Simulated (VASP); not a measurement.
# FeGe2 with PBEsol + U: from relaxation to properties, part 4 of 13

What structure does FeGe2 take at this level, and what are its properties? The start is a computed cell from the Materials Project.

VASP 6.6.1, plane waves and PAW; the level of theory is named at each step.

Still holding for the runs below: The k-mesh is coarse for a metal. A U on the itinerant d states of such a compound is hard to justify; it moves the bands at the Fermi level and favours large moments.

So far. Step 3 (Magnetic order: antiferromagnetic within the cell): The energy lies +52.0 meV an atom from the first pattern. The run ends antiferromagnetic with a largest moment of 2.70 μB, and the mesh shows no gap. Step 4 (Magnetic order: antiferromagnetic, q = (0, 0, 1/2)): The energy lies -40.6 meV an atom from the first pattern. The run ends antiferromagnetic with a largest moment of 2.73 μB, and the mesh shows no gap.

## (5) Magnetic order: antiferromagnetic, q = (1/2, 1/2, 1/2)

Level of this step: PBEsol, DFT+U (Fe d 5 eV), spin-polarised from an antiferromagnetic start; plane waves and PAW (Fe, Ge_d) (VASP).

Next, a pattern with opposite moments, which needs a doubled cell; q is given in the reciprocal vectors of the primitive cell.

Contents of INCAR:

```
SYSTEM = FeGe2
PREC = Accurate
ENCUT = 410
EDIFF = 1E-06
NELM = 100
ISMEAR = 0
SIGMA = 0.05
LREAL = .FALSE.
ALGO = Normal
GGA = PS
NBANDS = 95
ISPIN = 2
MAGMOM = 3 -3 3 -3 0 0 0 0 0 0 0 0
LDAU = .TRUE.
LDAUTYPE = 2
LDAUL = 2 -1
LDAUU = 5 0
LDAUJ = 0 0
LDAUPRINT = 1
LASPH = .TRUE.
LMAXMIX = 4
LORBIT = 11
LWAVE = .FALSE.
LCHARG = .FALSE.
KPAR = 8
ISIF = 2
```

Contents of POSCAR:

```
FeGe2
1.0
    0.0000000000      0.0000000000      4.9028060200
    0.0000000000      5.9191131272      0.0000000000
   -5.9191131272      0.0000000000      0.0000000000
Fe Ge
4 8
Direct
    0.7500000000      0.0000000000      0.0000000000
    0.2500000000      0.5000000000      0.5000000000
    0.2500000000      0.0000000000      0.0000000000
    0.7500000000      0.5000000000      0.5000000000
    0.0000000000      0.1548926100      0.3451073900
    0.5000000000      0.6548926100      0.8451073900
    0.0000000000      0.3451073900      0.8451073900
    0.5000000000      0.8451073900      0.3451073900
    0.5000000000      0.1548926100      0.6548926100
    0.0000000000      0.6548926100      0.1548926100
    0.5000000000      0.3451073900      0.1548926100
    0.0000000000      0.8451073900      0.6548926100
```

Contents of KPOINTS:

```
Automatic mesh
0
Gamma
5 4 4
0 0 0
```

The projector-augmented-wave data sets are Fe and Ge_d (PBE family, release 64).

The run is started by

```sh
$ mpirun -np 8 vasp_std
```

Output:

```text
[... set-up lines as in an earlier step ...]
 entering main loop
       N       E                     dE             d eps       ncg     rms          rms(c)
DAV:   1     0.169369290945E+04    0.16937E+04   -0.46635E+04  8010   0.372E+03
DAV:   2     0.344783295463E+03   -0.13489E+04   -0.12655E+04  6840   0.971E+02
DAV:   3    -0.217532017470E+02   -0.36654E+03   -0.34152E+03  6840   0.267E+02
DAV:   4    -0.624374845684E+02   -0.40684E+02   -0.38813E+02  7711   0.965E+01
DAV:   5    -0.640075090821E+02   -0.15700E+01   -0.15455E+01  7738   0.223E+01    0.280E+01
DAV:   6    -0.701234545205E+02   -0.61159E+01   -0.49562E+01  7789   0.679E+01    0.407E+01
DAV:   7    -0.597705255031E+02    0.10353E+02   -0.24678E+01  7537   0.520E+01    0.960E+00
DAV:   8    -0.602873623088E+02   -0.51684E+00   -0.33552E+00  8459   0.788E+00    0.584E+00
DAV:   9    -0.603695617098E+02   -0.82199E-01   -0.53952E-01  9105   0.557E+00    0.206E+00
DAV:  10    -0.604450218422E+02   -0.75460E-01   -0.15278E-01  8330   0.223E+00    0.102E+00
DAV:  11    -0.604971369971E+02   -0.52115E-01   -0.61484E-02  8153   0.114E+00    0.612E-01
DAV:  12    -0.605271218540E+02   -0.29985E-01   -0.19213E-02  8545   0.626E-01    0.330E-01
DAV:  13    -0.605364312666E+02   -0.93094E-02   -0.13897E-02  7857   0.477E-01    0.223E-01
DAV:  14    -0.605396763423E+02   -0.32451E-02   -0.43090E-03  8135   0.271E-01    0.124E-01
DAV:  15    -0.605400431392E+02   -0.36680E-03   -0.13740E-03  7790   0.152E-01    0.778E-02
DAV:  16    -0.605401262681E+02   -0.83129E-04   -0.12552E-04  7854   0.478E-02    0.382E-02
DAV:  17    -0.605401480626E+02   -0.21794E-04   -0.48494E-05  6377   0.279E-02    0.128E-02
DAV:  18    -0.605401510542E+02   -0.29916E-05   -0.10797E-05  6003   0.163E-02    0.690E-03
DAV:  19    -0.605401524105E+02   -0.13562E-05   -0.11247E-06  4850   0.512E-03    0.221E-03
DAV:  20    -0.605401527003E+02   -0.28981E-06   -0.31964E-07  4230   0.282E-03
   1 F= -.60540153E+02 E0= -.60536708E+02  d E =-.688956E-02  mag=    -0.0000
```

The job ended after 69 s (8 MPI ranks of Intel Xeon 6975P-C (Granite Rapids), shared host; peak memory 3.5 GiB).

From OUTCAR (step 5):

```text
   k-points           NKPTS =     18   k-points in BZ     NKDIM =     18   number of bands    NBANDS=     95

   ENCUT  =  410.0 eV  30.13 Ry    5.49 a.u.   8.09  9.77  9.77*2*pi/ulx,y,z

   NELECT =     144.0000    total number of electrons

atom =   1  type =  1  l = 2

 onsite density matrix

spin component  1

  0.9166  0.0000  0.0000 -0.0000 -0.0000
  0.0000  0.9239  0.0000  0.0000  0.0000
  0.0000  0.0000  0.9264 -0.0000 -0.0000
 -0.0000  0.0000 -0.0000  0.9239  0.0000
 -0.0000  0.0000 -0.0000  0.0000  0.9029

spin component  2

  0.2020 -0.0000 -0.0000  0.0000  0.0000
 -0.0000  0.1772 -0.0000 -0.0000 -0.0000
 -0.0000 -0.0000  0.5975  0.0000  0.0000
  0.0000 -0.0000  0.0000  0.1772 -0.0000
  0.0000 -0.0000  0.0000 -0.0000  0.7086

 occupancies and eigenvectors

  o =  0.1772  v =  0.0000  0.0000  0.0000  0.0000  0.0000  0.0000 -0.7532  0.0000  0.6578 -0.0000      0.0000  0.0000  0.0000  0.0000  0.0000  0.0000  0.0000  0.0000  0.0000  0.0000
  o =  0.1772  v =  0.0000  0.0000  0.0000  0.0000  0.0000  0.0000  0.6578 -0.0000  0.7532  0.0000      0.0000  0.0000  0.0000  0.0000  0.0000  0.0000  0.0000  0.0000  0.0000  0.0000
  o =  0.2020  v =  0.0000  0.0000  0.0000  0.0000  0.0000  1.0000  0.0000  0.0000  0.0000  0.0000      0.0000  0.0000  0.0000  0.0000  0.0000  0.0000  0.0000  0.0000  0.0000  0.0000
  o =  0.5975  v =  0.0000  0.0000  0.0000  0.0000  0.0000  0.0000 -0.0000  1.0000  0.0000 -0.0000      0.0000  0.0000  0.0000  0.0000  0.0000  0.0000  0.0000  0.0000  0.0000  0.0000
  o =  0.7086  v =  0.0000  0.0000  0.0000  0.0000  0.0000  0.0000 -0.0000  0.0000 -0.0000  1.0000      0.0000  0.0000  0.0000  0.0000  0.0000  0.0000  0.0000  0.0000  0.0000  0.0000
  o =  0.9029  v =  0.0000  0.0000 -0.0000  0.0000 -1.0000  0.0000  0.0000  0.0000  0.0000  0.0000      0.0000  0.0000  0.0000  0.0000  0.0000  0.0000  0.0000  0.0000  0.0000  0.0000
  o =  0.9166  v =  1.0000  0.0000  0.0000  0.0000  0.0000  0.0000  0.0000  0.0000  0.0000  0.0000      0.0000  0.0000  0.0000  0.0000  0.0000  0.0000  0.0000  0.0000  0.0000  0.0000
  o =  0.9239  v =  0.0000 -0.9997 -0.0000  0.0237 -0.0000  0.0000  0.0000  0.0000  0.0000  0.0000      0.0000  0.0000  0.0000  0.0000  0.0000  0.0000  0.0000  0.0000  0.0000  0.0000
  o =  0.9239  v =  0.0000  0.0237 -0.0000  0.9997  0.0000  0.0000  0.0000  0.0000  0.0000  0.0000      0.0000  0.0000  0.0000  0.0000  0.0000  0.0000  0.0000  0.0000  0.0000  0.0000
  o =  0.9264  v =  0.0000 -0.0000  1.0000  0.0000 -0.0000  0.0000  0.0000  0.0000  0.0000  0.0000      0.0000  0.0000  0.0000  0.0000  0.0000  0.0000  0.0000  0.0000  0.0000  0.0000

atom =   2  type =  1  l = 2

 onsite density matrix

spin component  1

  0.2020 -0.0000 -0.0000 -0.0000 -0.0000
 -0.0000  0.1772  0.0000 -0.0000 -0.0000
 -0.0000  0.0000  0.5975 -0.0000  0.0000
 -0.0000 -0.0000 -0.0000  0.1772 -0.0000
 -0.0000 -0.0000  0.0000 -0.0000  0.7086

spin component  2

  0.9166  0.0000  0.0000  0.0000  0.0000
  0.0000  0.9239 -0.0000  0.0000  0.0000
  0.0000 -0.0000  0.9264  0.0000 -0.0000
  0.0000  0.0000  0.0000  0.9239  0.0000
  0.0000  0.0000 -0.0000  0.0000  0.9029

 occupancies and eigenvectors

  o =  0.1772  v =  0.0000 -0.8483  0.0000  0.5296  0.0000  0.0000  0.0000  0.0000  0.0000  0.0000      0.0000  0.0000  0.0000  0.0000  0.0000  0.0000  0.0000  0.0000  0.0000  0.0000
  o =  0.1772  v =  0.0000  0.5296 -0.0000  0.8483 -0.0000  0.0000  0.0000  0.0000  0.0000  0.0000      0.0000  0.0000  0.0000  0.0000  0.0000  0.0000  0.0000  0.0000  0.0000  0.0000
  o =  0.2020  v =  1.0000  0.0000  0.0000  0.0000  0.0000  0.0000  0.0000  0.0000  0.0000  0.0000      0.0000  0.0000  0.0000  0.0000  0.0000  0.0000  0.0000  0.0000  0.0000  0.0000
  o =  0.5975  v =  0.0000  0.0000  1.0000  0.0000 -0.0000  0.0000  0.0000  0.0000  0.0000  0.0000      0.0000  0.0000  0.0000  0.0000  0.0000  0.0000  0.0000  0.0000  0.0000  0.0000
[...]
o =  0.5975  v =  0.0000 -0.0000 -1.0000  0.0000  0.0000  0.0000  0.0000  0.0000  0.0000  0.0000      0.0000  0.0000  0.0000  0.0000  0.0000  0.0000  0.0000  0.0000  0.0000  0.0000
  o =  0.7086  v =  0.0000 -0.0000 -0.0000 -0.0000 -1.0000  0.0000  0.0000  0.0000  0.0000  0.0000      0.0000  0.0000  0.0000  0.0000  0.0000  0.0000  0.0000  0.0000  0.0000  0.0000
  o =  0.9029  v =  0.0000  0.0000  0.0000  0.0000  0.0000  0.0000 -0.0000  0.0000  0.0000  1.0000      0.0000  0.0000  0.0000  0.0000  0.0000  0.0000  0.0000  0.0000  0.0000  0.0000
  o =  0.9166  v =  0.0000  0.0000  0.0000  0.0000  0.0000  1.0000  0.0000  0.0000  0.0000  0.0000      0.0000  0.0000  0.0000  0.0000  0.0000  0.0000  0.0000  0.0000  0.0000  0.0000
  o =  0.9239  v =  0.0000  0.0000  0.0000  0.0000  0.0000  0.0000 -0.9992  0.0000 -0.0393 -0.0000      0.0000  0.0000  0.0000  0.0000  0.0000  0.0000  0.0000  0.0000  0.0000  0.0000
  o =  0.9239  v =  0.0000  0.0000  0.0000  0.0000  0.0000  0.0000 -0.0393 -0.0000  0.9992 -0.0000      0.0000  0.0000  0.0000  0.0000  0.0000  0.0000  0.0000  0.0000  0.0000  0.0000
  o =  0.9264  v =  0.0000  0.0000  0.0000  0.0000  0.0000  0.0000 -0.0000 -1.0000 -0.0000  0.0000      0.0000  0.0000  0.0000  0.0000  0.0000  0.0000  0.0000  0.0000  0.0000  0.0000

 E-fermi :   8.0389

 spin component 1
 k-point     1 :       0.0000    0.0000    0.0000
  band No.  band energies     occupation
    ...
     68       5.9109      1.00000
     69       6.0274      1.00000
     70       6.2438      1.00000
     71       7.8960      0.99997
     72       7.9432      0.99662
     73       8.1331      0.00387
     74       8.4613      0.00000
     75       8.4614      0.00000
     76       8.4704      0.00000
     77       9.1162      0.00000
    ...

 k-point     2 :       0.2000    0.0000    0.0000
  band No.  band energies     occupation
    ...
     67       6.1969      1.00000
     68       6.2767      1.00000
     69       6.2768      1.00000
     70       6.3182      1.00000
     71       6.4771      1.00000
     72       8.2449      0.00000
     73       8.3408      0.00000
     74       8.3408      0.00000
     75       8.5446      0.00000
     76       8.7621      0.00000
    ...

  Total        5.9714545      5.9714545      4.8995984      0.0000000     -0.0000000      0.0000000
  in kB       55.6971170     55.6971170     45.6996707      0.0000000     -0.0000000      0.0000000
  external PRESSURE =      52.3646349 kB  Pullay stress =       0.0000000 kB

 POSITION                                       TOTAL-FORCE (eV/Angst)
 -----------------------------------------------------------------------------------
      0.00000      0.00000      3.67710        -0.000000     -0.000000      0.000000
     -2.95956      2.95956      1.22570        -0.000000     -0.000000      0.000000
      0.00000      0.00000      1.22570        -0.000000     -0.000000      0.000000
     -2.95956      2.95956      3.67710        -0.000000     -0.000000      0.000000
     -2.04273      0.91683      0.00000        -0.024778     -0.024778     -0.000000
     -5.00229      3.87638      2.45140        -0.024778     -0.024778      0.000000
     -5.00229      2.04273      0.00000        -0.024778      0.024778      0.000000
     -2.04273      5.00229      2.45140        -0.024778      0.024778      0.000000
     -3.87638      0.91683      2.45140         0.024778     -0.024778     -0.000000
     -0.91683      3.87638      0.00000         0.024778     -0.024778     -0.000000
     -0.91683      2.04273      2.45140         0.024778      0.024778      0.000000
     -3.87638      5.00229      0.00000         0.024778      0.024778     -0.000000
 -----------------------------------------------------------------------------------
    total drift:                                0.000000     -0.000000      0.000000

  FREE ENERGIE OF THE ION-ELECTRON SYSTEM (eV)
  ---------------------------------------------------
  free  energy   TOTEN  =       -60.5401527003 eV

  energy  without entropy=      -60.5332631381  energy(sigma->0) =      -60.53670792

 magnetization (x)
# of ion       s       p       d       tot
------------------------------------------
    1        0.010   0.009   2.729   2.748
    2       -0.010  -0.009  -2.729  -2.748
    3        0.010   0.009   2.729   2.748
    4       -0.010  -0.009  -2.729  -2.748
    5        0.000   0.000   0.000   0.000
    6        0.000   0.000   0.000   0.000
    7        0.000   0.000   0.000   0.000
    8        0.000   0.000   0.000   0.000
    9        0.000   0.000   0.000   0.000
   10        0.000   0.000   0.000   0.000
   11        0.000   0.000   0.000   0.000
   12        0.000   0.000   0.000   0.000
--------------------------------------------------
tot          0.000   0.000   0.000   0.000

[... 2 parts as in an earlier step ...]

[... 13 further parts left out ...]
```

Numbers from this step:

- SCF cycles: 20
- irreducible k-points: 18
- symmetry operations: 16
- free energy (TOTEN): -60.5402 eV
- energy at zero smearing: -60.5367 eV
- Fermi energy: 8.039 eV
- pressure: 5.236 GPa

Spin moment in the PAW sphere by atom:

```csv
atom,spin moment in the PAW sphere (μB)
Fe1,2.75
Fe2,-2.75
Fe3,2.75
Fe4,-2.75
Ge5,0.00
Ge6,0.00
Ge7,0.00
Ge8,0.00
Ge9,0.00
Ge10,0.00
Ge11,0.00
Ge12,0.00
```

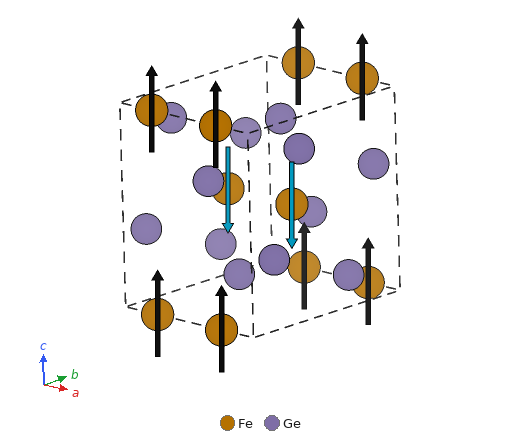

Spin moment in the PAW sphere as arrows, the longest 2.75 μB. Up and down stand for the sign. Arrows give size and sign along the axis of quantisation, drawn up and down the page. The two directions have two colours. Some periodic images of atoms are drawn too.

The energy lies -59.8 meV an atom from the first pattern. The run ends antiferromagnetic with a largest moment of 2.75 μB, and the mesh shows no gap.

[end of part 4 of 13]

[Lines on the potential files, build, host, timing and source positions are cut from VASP's logs without a mark.]

[Logs are printed without paths, hosts, clocks, repeated set-up lines and the standing remarks that a program may print on its own settings, such as how far it seeks lower states.]

[Hosts, paths, dates, database ids (printed as entryN), source tags and the programs' standing remarks are cut or masked in the printed files.]

[A measured line is paired with the nearest computed mode of its activity, which favours agreement.]

[In band tables of VASP the shares of atoms and orbitals are scaled to a sum of 1 inside the atoms' spheres.]
